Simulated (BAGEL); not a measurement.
# C3H4FSi− (SMILES CC#C[SiH-]F): HF/STO-3G (density fitting with qzvpp-jkfit)

Aim: the vertical ionisation energy of C3H4FSi− at HF/STO-3G (density fitting with qzvpp-jkfit), from 2 runs. 

The results are computed with BAGEL 1.2.2.

## Step 1: The system as given

The species is C3H4FSi− (9 atoms), meant as a singlet with charge -1. SMILES: `CC#C[SiH-]F`. The coordinates come from a GFN2-xTB relaxation.

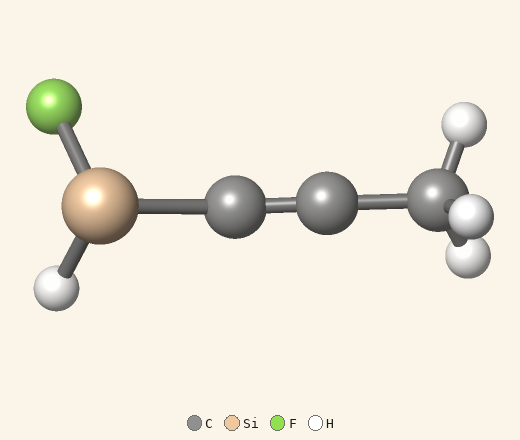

Viewed from a chosen angle; carbon grey, silicon light orange, fluorine green, hydrogen white.

## Step 2: A single-point energy at HF/STO-3G (density fitting with qzvpp-jkfit)

File input.json:

```json
{ "bagel" : [

{
  "title" : "molecule",
  "basis" : "sto-3g",
  "df_basis" : "qzvpp-jkfit",
  "angstrom" : true,
  "geometry" : [
    { "atom" : "C", "xyz" : [      -0.118790,      -1.793070,      -0.737020 ] },
    { "atom" : "C", "xyz" : [       0.018340,      -0.462950,      -0.145980 ] },
    { "atom" : "C", "xyz" : [       0.057100,       0.642300,       0.348370 ] },
    { "atom" : "Si", "xyz" : [       0.743420,       2.230780,       1.055980 ] },
    { "atom" : "F", "xyz" : [       0.010500,       3.369850,      -0.014390 ] },
    { "atom" : "H", "xyz" : [       0.799310,      -2.380140,      -0.602420 ] },
    { "atom" : "H", "xyz" : [      -0.945820,      -2.350240,      -0.277860 ] },
    { "atom" : "H", "xyz" : [      -0.317430,      -1.718180,      -1.812260 ] },
    { "atom" : "H", "xyz" : [      -0.246640,       2.461640,       2.185590 ] }
  ]
},

{ "title" : "hf", "charge" : -1 },

{ "title" : "print", "file" : "orbitals.molden", "orbitals" : true }

]}
```

The run is started by

```console
$ BAGEL_NUM_THREADS=1 BAGEL input.json > input.out
```

Output:

```text
* using 1 threads per process

  ===============================================================
  ===============================================================

  *** Geometry ***

  { "atom" : "C", "xyz" : [     -0.224481,     -3.388411,     -1.392766 ] },
  { "atom" : "C", "xyz" : [      0.034658,     -0.874849,     -0.275862 ] },
  { "atom" : "C", "xyz" : [      0.107903,      1.213771,      0.658324 ] },
  { "atom" : "Si", "xyz" : [      1.404860,      4.215563,      1.995513 ] },
  { "atom" : "F", "xyz" : [      0.019842,      6.368094,     -0.027193 ] },
  { "atom" : "H", "xyz" : [      1.510477,     -4.497813,     -1.138409 ] },
  { "atom" : "H", "xyz" : [     -1.787341,     -4.441310,     -0.525079 ] },
  { "atom" : "H", "xyz" : [     -0.599856,     -3.246890,     -3.424675 ] },
  { "atom" : "H", "xyz" : [     -0.466082,      4.651825,      4.130167 ] },

  Number of auxiliary basis functions:      502

  Since a DF basis is specified, we compute 2- and 3-index integrals:
    o Being stored without compression. Storage requirement is 0.004 GB

  Number of basis functions:       33
  Number of electrons      :       45

    * METHOD: MOLECULE                             0.13

  *** RHF ***

  === Nuclear Repulsion ===
   179.9588107164

      * DIIS with orbital gradients will be used.

  === RHF iteration (sto-3g) ===
      0       -497.86937685          0.01311595           0.02
      1       -497.94695292          0.00590871           0.01
      2       -497.95558868          0.00284593           0.01
      3       -497.95797959          0.00045994           0.01
      4       -497.95812863          0.00008807           0.01
      5       -497.95813416          0.00003008           0.01
      6       -497.95813496          0.00001599           0.01
      7       -497.95813524          0.00000666           0.02
      8       -497.95813530          0.00000186           0.02
      9       -497.95813530          0.00000099           0.02
     10       -497.95813530          0.00000029           0.02
     11       -497.95813530          0.00000008           0.01
     12       -497.95813530          0.00000002           0.01
     13       -497.95813530          0.00000001           0.02
    * SCF iteration converged.

    * Permanent dipole moment:
           (    0.135087,     1.498318,     0.763746) a.u.

    * METHOD: HF                                   0.28

    * METHOD: PRINT                                0.00

  ===============================================================
```

Run time: 0.72 s. Hardware: 1 thread of Intel Xeon 6975P-C (Granite Rapids), shared host; peak memory 0.078 GiB.

## Step 3: Doublet neutral C3H4FSi, same level

File calc.json:

```json
{ "bagel" : [

{
  "title" : "molecule",
  "basis" : "sto-3g",
  "df_basis" : "qzvpp-jkfit",
  "angstrom" : "true",
  "geometry" : [
    { "atom" : "C", "xyz" : [      -0.118790,      -1.793070,      -0.737020 ] },
    { "atom" : "C", "xyz" : [       0.018340,      -0.462950,      -0.145980 ] },
    { "atom" : "C", "xyz" : [       0.057100,       0.642300,       0.348370 ] },
    { "atom" : "Si", "xyz" : [       0.743420,       2.230780,       1.055980 ] },
    { "atom" : "F", "xyz" : [       0.010500,       3.369850,      -0.014390 ] },
    { "atom" : "H", "xyz" : [       0.799310,      -2.380140,      -0.602420 ] },
    { "atom" : "H", "xyz" : [      -0.945820,      -2.350240,      -0.277860 ] },
    { "atom" : "H", "xyz" : [      -0.317430,      -1.718180,      -1.812260 ] },
    { "atom" : "H", "xyz" : [      -0.246640,       2.461640,       2.185590 ] }
  ]
},

{ "title" : "uhf", "charge" : 0, "nopen" : 1 },

{ "title" : "print", "file" : "orbitals.molden", "orbitals" : "true" }

]}
```

The run is started by

```console
$ BAGEL_NUM_THREADS=1 BAGEL calc.json > calc.out
```

Output:

```text
* using 1 threads per process

  ===============================================================
  ===============================================================

  *** Geometry ***

  { "atom" : "C", "xyz" : [     -0.224481,     -3.388411,     -1.392766 ] },
  { "atom" : "C", "xyz" : [      0.034658,     -0.874849,     -0.275862 ] },
  { "atom" : "C", "xyz" : [      0.107903,      1.213771,      0.658324 ] },
  { "atom" : "Si", "xyz" : [      1.404860,      4.215563,      1.995513 ] },
  { "atom" : "F", "xyz" : [      0.019842,      6.368094,     -0.027193 ] },
  { "atom" : "H", "xyz" : [      1.510477,     -4.497813,     -1.138409 ] },
  { "atom" : "H", "xyz" : [     -1.787341,     -4.441310,     -0.525079 ] },
  { "atom" : "H", "xyz" : [     -0.599856,     -3.246890,     -3.424675 ] },
  { "atom" : "H", "xyz" : [     -0.466082,      4.651825,      4.130167 ] },

  Number of auxiliary basis functions:      502

  Since a DF basis is specified, we compute 2- and 3-index integrals:
    o Being stored without compression. Storage requirement is 0.004 GB

  Number of basis functions:       33
  Number of electrons      :       45

    * METHOD: MOLECULE                             0.13

  *** Open-shell HF ***

  === Nuclear Repulsion ===
   179.9588107164

      * DIIS with orbital gradients will be used.

  === UHF iteration (sto-3g) ===
      0       -497.95237957          0.02727084           0.03
      1       -498.05438711          0.00924253           0.03
      2       -498.06465164          0.00551675           0.03
      3       -498.06739054          0.00202904           0.03
      4       -498.06838218          0.00080792           0.03
      5       -498.06893820          0.00025992           0.03
      6       -498.06918342          0.00012586           0.04
      7       -498.06934098          0.00009638           0.03
      8       -498.06965215          0.00006611           0.03
      9       -498.06986638          0.00006094           0.03
     10       -498.06999787          0.00005925           0.03
     11       -498.07020644          0.00005787           0.03
     12       -498.07041177          0.00005642           0.03
     13       -498.07081680          0.00005128           0.03
     14       -498.07141694          0.00003148           0.03
     15       -498.07158965          0.00001394           0.03
     16       -498.07165051          0.00001387           0.03
     17       -498.07164426          0.00000580           0.03
     18       -498.07165261          0.00000294           0.03
     19       -498.07165500          0.00000155           0.03
     20       -498.07165537          0.00000080           0.03
     21       -498.07165540          0.00000042           0.03
     22       -498.07165541          0.00000024           0.03
     23       -498.07165541          0.00000014           0.03
     24       -498.07165541          0.00000010           0.03
     25       -498.07165541          0.00000005           0.03
     26       -498.07165541          0.00000002           0.04
     27       -498.07165541          0.00000001           0.04
     28       -498.07165541          0.00000001           0.03
    * SCF iteration converged.

    * S^2 (UHF) is 0.9903

    * Permanent dipole moment:
           (   -0.865899,     0.310336,    -0.325533) a.u.

    * METHOD: UHF                                  0.94

    * METHOD: PRINT                                0.00

  ===============================================================
```

It took 1.4 s on 1 thread of Intel Xeon 6975P-C (Granite Rapids), shared host; peak memory 0.078 GiB.

## Step 4: What came out

At HF/STO-3G (density fitting with qzvpp-jkfit):

```
                                                               quantity          value
                                         singlet C3H4FSi−: total energy  -497.95814 Eh
                                          singlet C3H4FSi−: HOMO energy        2.27 eV
                                          singlet C3H4FSi−: LUMO energy       16.32 eV
singlet C3H4FSi−: HOMO–LUMO gap (to an unbound level, set by the basis)       14.05 eV
                                  doublet neutral C3H4FSi: total energy  -498.07166 Eh
                                 doublet neutral C3H4FSi: dipole moment         2.48 D
                                          doublet neutral C3H4FSi: ⟨S²⟩          0.990
                    vertical detachment energy (to the doublet neutral)      -3.089 eV
```

In words: The species is unbound against losing an electron at this level, by 3.09 eV (−298 kJ/mol); missing correlation or diffuse functions can give that sign where the real anion is bound. In a minimal basis such a difference can be off by several eV, whatever the method. The HOMO (singlet C3H4FSi−) lies at positive energy, 2.27 eV: the electron is unbound at this level or held by a compact basis; values depend on the basis. ⟨S²⟩ (doublet neutral C3H4FSi) is 0.99 where a pure doublet has 0.75: the reference is spin-contaminated.
